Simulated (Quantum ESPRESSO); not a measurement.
## AlGa3N4 (ordered alloy, x = 0.75, cubic ordering, run in its primitive cell, cell built by hand): band edges, effective masses and transport

Wanted: the gap, valleys, effective masses and constant-relaxation-time transport of AlGa3N4 (ordered alloy, x = 0.75, cubic ordering, run in its primitive cell, cell built by hand).

Program: Quantum ESPRESSO 7.5. Level of theory: DFT PBEsol, scalar-relativistic, plane waves, GBRV ultrasoft pseudopotentials. Results are calculated unless marked as measured.

The structure was built from a prototype and need not be the compound's stable phase.

**1. The starting structure**

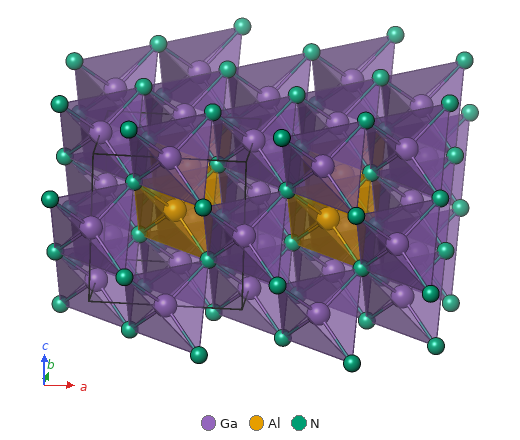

The cell as given, slightly off an axis (gallium purple, aluminium orange, nitrogen teal). 2×2×1 cells are drawn. Some periodic images of atoms are drawn too.

Structure file:

```cif
data_structure
_symmetry_space_group_name_H-M 'P-43m'
_symmetry_Int_Tables_number 215
_cell_length_a 4.4700
_cell_length_b 4.4700
_cell_length_c 4.4700
_cell_angle_alpha 90.000
_cell_angle_beta 90.000
_cell_angle_gamma 90.000
_cell_volume 89.31
loop_
_atom_site_label
_atom_site_type_symbol
_atom_site_symmetry_multiplicity
_atom_site_Wyckoff_symbol
_atom_site_fract_x
_atom_site_fract_y
_atom_site_fract_z
_atom_site_occupancy
Ga1 Ga 3 d 0.00000 0.00000 0.50000 1
Al1 Al 1 b 0.50000 0.50000 0.50000 1
N1 N 4 e 0.25000 0.25000 0.75000 1
```

**2. A first look on a coarse mesh**

A coarse mesh with broad smearing shows cheaply whether there is a gap and how far the cell is from rest. The later settings follow from it.

Contents of probe.in:

```
&CONTROL
  calculation = 'scf'
  prefix      = 'x'
  outdir      = './tmp'
  pseudo_dir  = './pseudo'
  tprnfor     = .true.
  tstress     = .true.
  verbosity   = 'high'
/
&SYSTEM
  ibrav       = 0
  nat         = 8
  ntyp        = 3
  ecutwfc     = 45.0
  ecutrho     = 270.0
  occupations = 'smearing'
  smearing    = 'gaussian'
  degauss     = 0.01
/
&ELECTRONS
  conv_thr         = 1.0d-07
  mixing_beta      = 0.7
  electron_maxstep = 100
/
ATOMIC_SPECIES
 Ga     69.7230  Ga.upf
 Al     26.9815  Al.upf
 N      14.0070  N.upf
CELL_PARAMETERS angstrom
     4.470000000    0.000000000    0.000000000
     0.000000000    4.470000000    0.000000000
     0.000000000    0.000000000    4.470000000
ATOMIC_POSITIONS crystal
 Ga     0.000000000   0.000000000   0.500000000
 Ga     0.000000000   0.500000000   0.000000000
 Ga     0.500000000   0.000000000   0.000000000
 Al     0.500000000   0.500000000   0.500000000
 N      0.250000000   0.250000000   0.750000000
 N      0.250000000   0.750000000   0.250000000
 N      0.750000000   0.250000000   0.250000000
 N      0.750000000   0.750000000   0.750000000
K_POINTS automatic
 4 4 4 0 0 0
```

The run is started by

```bash
$ OMP_NUM_THREADS=1 mpirun -n 4 pw.x -nk 4 -in probe.in > probe.out
```

The program printed:

```text
Program PWSCF v.7.5

     This program is part of the open-source Quantum ESPRESSO suite
     for quantum simulation of materials; please cite
         "P. Giannozzi et al., J. Phys.:Condens. Matter 21 395502 (2009);
         "P. Giannozzi et al., J. Phys.:Condens. Matter 29 465901 (2017);
         "P. Giannozzi et al., J. Chem. Phys. 152 154105 (2020);
     in publications or presentations arising from this work. More details at

     Message from routine setup:
     using ibrav=0 with symmetry is DISCOURAGED, use correct ibrav instead

     G-vector sticks info
     --------------------
     sticks:   dense  smooth     PW     G-vecs:    dense   smooth      PW
     Sum        1533    1033    301                45025    24573    3959

     Using Slab Decomposition

     bravais-lattice index     =            0
     lattice parameter (alat)  =       8.4471  a.u.
     unit-cell volume          =     602.7250 (a.u.)^3
     number of atoms/cell      =            8
     number of atomic types    =            3
     number of electrons       =        80.00
     number of Kohn-Sham states=           48
     kinetic-energy cutoff     =      45.0000  Ry
     charge density cutoff     =     270.0000  Ry
     scf convergence threshold =      1.0E-07
     mixing beta               =       0.7000
     number of iterations used =            8  plain     mixing
     Exchange-correlation= SLA  PW   PSX  PSC
                           (   1   4  10   8   0   0   0)

     celldm(1)=   8.447076  celldm(2)=   0.000000  celldm(3)=   0.000000
     celldm(4)=   0.000000  celldm(5)=   0.000000  celldm(6)=   0.000000

     crystal axes: (cart. coord. in units of alat)
               a(1) = (   1.000000   0.000000   0.000000 )
               a(2) = (   0.000000   1.000000   0.000000 )
               a(3) = (   0.000000   0.000000   1.000000 )

     reciprocal axes: (cart. coord. in units 2 pi/alat)
               b(1) = (  1.000000  0.000000  0.000000 )
               b(2) = (  0.000000  1.000000  0.000000 )
               b(3) = (  0.000000  0.000000  1.000000 )

     PseudoPot. # 1 for Ga read from file:
     ./pseudo/Ga.upf
     Pseudo is Ultrasoft + core correction, Zval = 19.0
     Using radial grid of  871 points,  6 beta functions with:
                l(1) =   0
                l(2) =   0
                l(3) =   1
                l(4) =   1
                l(5) =   2
                l(6) =   2
     Q(r) pseudized with  8 coefficients,  rinner =    1.250   1.250   1.250
                                                       1.250   1.250

     PseudoPot. # 2 for Al read from file:
     ./pseudo/Al.upf
     Pseudo is Ultrasoft + core correction, Zval =  3.0
     Using radial grid of  893 points,  3 beta functions with:
                l(1) =   0
                l(2) =   1
                l(3) =   2
     Q(r) pseudized with  8 coefficients,  rinner =    0.900   0.900   0.900
                                                       0.900   0.900

     PseudoPot. # 3 for N  read from file:
     ./pseudo/N.upf
     Pseudo is Ultrasoft + core correction, Zval =  5.0
     Using radial grid of  729 points,  4 beta functions with:
                l(1) =   0
                l(2) =   0
                l(3) =   1
                l(4) =   1
     Q(r) pseudized with  8 coefficients,  rinner =    0.900   0.900   0.900

     atomic species   valence    mass     pseudopotential
     Ga               19.00    69.72300     Ga( 1.00)
     Al                3.00    26.98150     Al( 1.00)
     N                 5.00    14.00700     N ( 1.00)

     24 Sym. Ops. (no inversion) found

                                    s                        frac. trans.

      isym =  1     identity

 cryst.   s( 1) = (     1          0          0      )
                  (     0          1          0      )
                  (     0          0          1      )

 cart.    s( 1) = (  1.0000000  0.0000000  0.0000000 )
                  (  0.0000000  1.0000000  0.0000000 )
                  (  0.0000000  0.0000000  1.0000000 )

      isym =  2     180 deg rotation - cart. axis [0,0,1]

 cryst.   s( 2) = (    -1          0          0      )
                  (     0         -1          0      )
                  (     0          0          1      )

 cart.    s( 2) = ( -1.0000000  0.0000000  0.0000000 )
                  (  0.0000000 -1.0000000  0.0000000 )
                  (  0.0000000  0.0000000  1.0000000 )

      isym =  3     180 deg rotation - cart. axis [0,1,0]

 cryst.   s( 3) = (    -1          0          0      )
                  (     0          1          0      )
                  (     0          0         -1      )

 cart.    s( 3) = ( -1.0000000  0.0000000  0.0000000 )
                  (  0.0000000  1.0000000  0.0000000 )
                  (  0.0000000  0.0000000 -1.0000000 )

      isym =  4     180 deg rotation - cart. axis [1,0,0]

 cryst.   s( 4) = (     1          0          0      )
                  (     0         -1          0      )
                  (     0          0         -1      )

 cart.    s( 4) = (  1.0000000  0.0000000  0.0000000 )
                  (  0.0000000 -1.0000000  0.0000000 )
                  (  0.0000000  0.0000000 -1.0000000 )

      isym =  5     120 deg rotation - cart. axis [-1,-1,-1]

 cryst.   s( 5) = (     0          0          1      )
[...]
cart.    s( 5) = (  0.0000000  1.0000000  0.0000000 )
[...]
isym =  6     120 deg rotation - cart. axis [-1,1,1]

 cryst.   s( 6) = (     0          0         -1      )
[...]
cart.    s( 6) = (  0.0000000 -1.0000000  0.0000000 )
[...]
isym =  7     120 deg rotation - cart. axis [1,1,-1]

 cryst.   s( 7) = (     0          0         -1      )
[...]
cart.    s( 7) = (  0.0000000  1.0000000  0.0000000 )
[...]
isym =  8     120 deg rotation - cart. axis [1,-1,1]

 cryst.   s( 8) = (     0          0          1      )
[...]
cart.    s( 8) = (  0.0000000 -1.0000000  0.0000000 )
[...]
isym =  9     120 deg rotation - cart. axis [1,1,1]

 cryst.   s( 9) = (     0          1          0      )
[...]
cart.    s( 9) = (  0.0000000  0.0000000  1.0000000 )
[...]
isym = 10     120 deg rotation - cart. axis [-1,1,-1]

 cryst.   s(10) = (     0         -1          0      )
[...]
cart.    s(10) = (  0.0000000  0.0000000  1.0000000 )
[...]
isym = 11     120 deg rotation - cart. axis [1,-1,-1]

[...]
1.0000   1.0000   1.0000   1.0000   1.0000   1.0000   1.0000   1.0000
     1.0000   1.0000   1.0000   1.0000   1.0000   1.0000   1.0000   1.0000
     1.0000   1.0000   1.0000   1.0000   1.0000   1.0000   1.0000   1.0000
     0.0000   0.0000   0.0000   0.0000   0.0000   0.0000   0.0000   0.0000

          k = 0.0000 0.0000 0.2500 (  3054 PWs)   bands (ev):

   -82.4346 -82.4342 -82.4342 -82.4342 -82.4342 -82.4341 -82.4327 -82.4323
   -82.4323  -5.6539  -4.7009  -4.6070  -4.6070  -3.2622  -3.2622  -3.2600
    -3.2232  -3.1668  -3.1566  -3.1108  -3.1108  -3.0418  -3.0147  -2.9880
    -2.9647  -2.1252  -1.4130  -1.4130   3.8925   4.2546   5.0903   6.6888
[...]
occupation numbers
[...]
k = 0.0000 0.0000-0.5000 (  3082 PWs)   bands (ev):

[...]
occupation numbers
[...]
k = 0.0000 0.2500 0.2500 (  3063 PWs)   bands (ev):

[...]
occupation numbers
[...]
k = 0.0000 0.2500-0.5000 (  3090 PWs)   bands (ev):

[...]
occupation numbers
[...]
k = 0.0000-0.5000-0.5000 (  3048 PWs)   bands (ev):

[...]
occupation numbers
[...]
k = 0.2500 0.2500 0.2500 (  3082 PWs)   bands (ev):

[...]
occupation numbers
[...]
k = 0.2500 0.2500-0.5000 (  3078 PWs)   bands (ev):

[...]
occupation numbers
[...]
k = 0.2500-0.5000-0.5000 (  3072 PWs)   bands (ev):

[...]
occupation numbers
[...]
k =-0.5000-0.5000-0.5000 (  3112 PWs)   bands (ev):

[...]
8.8964   8.8964   8.8964   8.9771   8.9771   9.1119   9.1119   9.1119
    14.7711  14.7711  14.7711  16.0084  18.6732  18.6732  18.6732  18.9512

     occupation numbers
     1.0000   1.0000   1.0000   1.0000   1.0000   1.0000   1.0000   1.0000
     1.0000   1.0000   1.0000   1.0000   1.0000   1.0000   1.0000   1.0000
     1.0000   1.0000   1.0000   1.0000   1.0000   1.0000   1.0000   1.0000
     1.0000   1.0000   1.0000   1.0000   1.0000   1.0000   1.0000   1.0000
     1.0000   1.0000   1.0000   1.0000   1.0000   1.0000   1.0000   1.0000
     0.0000   0.0000   0.0000   0.0000   0.0000   0.0000   0.0000   0.0000

     the Fermi energy is    11.1914 ev

!    total energy              =   -1332.46841176 Ry
     estimated scf accuracy    <          4.8E-09 Ry
     smearing contrib. (-TS)   =      -0.00000000 Ry
     internal energy E=F+TS    =   -1332.46841176 Ry

     The total energy is F=E-TS. E is the sum of the following terms:
     one-electron contribution =   -1106.03035551 Ry
     hartree contribution      =     594.75232596 Ry
     xc contribution           =    -170.20289455 Ry
     ewald contribution        =    -650.98748766 Ry

     convergence has been achieved in  10 iterations

     Forces acting on atoms (cartesian axes, Ry/au):

     atom    1 type  1   force =     0.00000000    0.00000000    0.00000000
     atom    2 type  1   force =     0.00000000    0.00000000    0.00000000
     atom    3 type  1   force =     0.00000000    0.00000000    0.00000000
     atom    4 type  2   force =     0.00000000    0.00000000    0.00000000
     atom    5 type  3   force =     0.02070723    0.02070723   -0.02070723
     atom    6 type  3   force =     0.02070723   -0.02070723    0.02070723
     atom    7 type  3   force =    -0.02070723    0.02070723    0.02070723
     atom    8 type  3   force =    -0.02070723   -0.02070723   -0.02070723
     The non-local contrib.  to forces
     atom    1 type  1   force =     0.00000000    0.00000000    0.00000000
     atom    2 type  1   force =     0.00000000    0.00000000    0.00000000
     atom    3 type  1   force =     0.00000000    0.00000000    0.00000000
     atom    4 type  2   force =     0.00000000    0.00000000    0.00000000
     atom    5 type  3   force =    -0.04086364   -0.04086364    0.04086364
     atom    6 type  3   force =    -0.04086364    0.04086364   -0.04086364
     atom    7 type  3   force =     0.04086364   -0.04086364   -0.04086364
     atom    8 type  3   force =     0.04086364    0.04086364    0.04086364
     The ionic contribution  to forces
[...]
The local contribution  to forces
[...]
The core correction contribution to forces
[...]
The Hubbard contrib.    to forces
[...]
The SCF correction term to forces
     atom    1 type  1   force =    -0.00000000   -0.00000000    0.00000000
     atom    2 type  1   force =    -0.00000000    0.00000000   -0.00000000
     atom    3 type  1   force =     0.00000000   -0.00000000    0.00000000
     atom    4 type  2   force =    -0.00000000   -0.00000000    0.00000000
     atom    5 type  3   force =    -0.00000604   -0.00000604    0.00000604
     atom    6 type  3   force =    -0.00000604    0.00000604   -0.00000604
     atom    7 type  3   force =     0.00000604   -0.00000604   -0.00000604
     atom    8 type  3   force =     0.00000604    0.00000604    0.00000604

     Total force =     0.071732     Total SCF correction =     0.000021

     Computing stress (Cartesian axis) and pressure

          total   stress  (Ry/bohr**3)                   (kbar)     P=       -3.10
  -0.00002110   0.00000000   0.00000000           -3.10        0.00        0.00
   0.00000000  -0.00002110   0.00000000            0.00       -3.10        0.00
   0.00000000   0.00000000  -0.00002110            0.00        0.00       -3.10

     kinetic stress (kbar)  18572.36      0.00      0.00
                                0.00  18572.36      0.00
                                0.00      0.00  18572.36

     local   stress (kbar) -10553.66     -0.00     -0.00
                               -0.00 -10553.66     -0.00
                               -0.00     -0.00 -10553.66

     nonloc. stress (kbar)   8206.05      0.00      0.00
                                0.00   8206.05      0.00
                                0.00      0.00   8206.05

     hartree stress (kbar)  48386.41      0.00      0.00
                                0.00  48386.41      0.00
                                0.00      0.00  48386.41

     exc-cor stress (kbar)  -4968.62     -0.00     -0.00
                               -0.00  -4968.62      0.00
                               -0.00      0.00  -4968.62

     corecor stress (kbar)  -6684.19     -0.00      0.00
                               -0.00  -6684.19      0.00
                                0.00      0.00  -6684.19

     ewald   stress (kbar) -52961.45     -0.00     -0.00
                               -0.00 -52961.45     -0.00
                               -0.00     -0.00 -52961.45

     hubbard stress (kbar)      0.00      0.00      0.00
                                0.00      0.00      0.00
                                0.00      0.00      0.00

     DFT-D   stress (kbar)      0.00      0.00      0.00
[...]
XDM     stress (kbar)      0.00      0.00      0.00
[...]
dft-nl  stress (kbar)      0.00      0.00      0.00
                                0.00      0.00      0.00
                                0.00      0.00      0.00

     TS-vdW  stress (kbar)      0.00      0.00      0.00
                                0.00      0.00      0.00
                                0.00      0.00      0.00

     MDB     stress (kbar)      0.00      0.00      0.00
                                0.00      0.00      0.00
                                0.00      0.00      0.00

     3D-RISM stress (kbar)      0.00      0.00      0.00
                                0.00      0.00      0.00
                                0.00      0.00      0.00

     Writing all to output data dir ./tmp/x.save/ :
     XML data file, charge density, pseudopotentials, collected wavefunctions

   JOB DONE.
```

Elapsed: 9.7 s, on 4 MPI ranks of Arm Neoverse V2, shared host; peak memory 0.11 GiB.

A gap read on the k-mesh alone can miss the band edges.

This step gave:

| Quantity | Value |
| --- | --- |
| free energy | -18129.1563 eV |
| energy per atom | -2266.1445 eV |
| volume per atom | 11.16 Å³ |
| pressure | -0.31 GPa |
| gap on the ground-state mesh | 2.254 eV |

Force by atom:

```csv
atom,x (eV/Å),y (eV/Å),z (eV/Å),size
Ga1,0.000,0.000,0.000,0.000
Ga2,0.000,0.000,0.000,0.000
Ga3,0.000,0.000,0.000,0.000
Al4,0.000,0.000,0.000,0.000
N5,0.532,0.532,-0.532,0.922
N6,0.532,-0.532,0.532,0.922
N7,-0.532,0.532,0.532,0.922
N8,-0.532,-0.532,-0.532,0.922
```

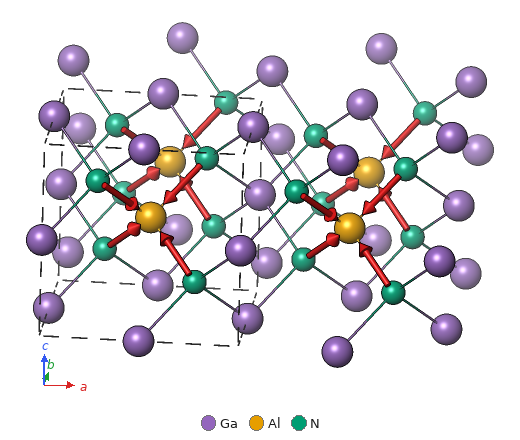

Force as arrows, the longest 0.922 eV/Å. 2×2×1 cells are drawn. Some periodic images of atoms are drawn too.

The cell starts near rest (-0.3 GPa), and the mesh shows a gap of 2.25 eV.

[end of part 1 of 7]

[Launcher and loader lines and one remark on files are left out of these logs.]

[Logs are printed without paths, hosts, clocks, repeated set-up lines and the standing remarks that a program may print on its own settings, such as how far it seeks lower states.]

[Hosts, paths, dates, database ids (printed as entryN), source tags and the programs' standing remarks are cut or masked in the printed files.]
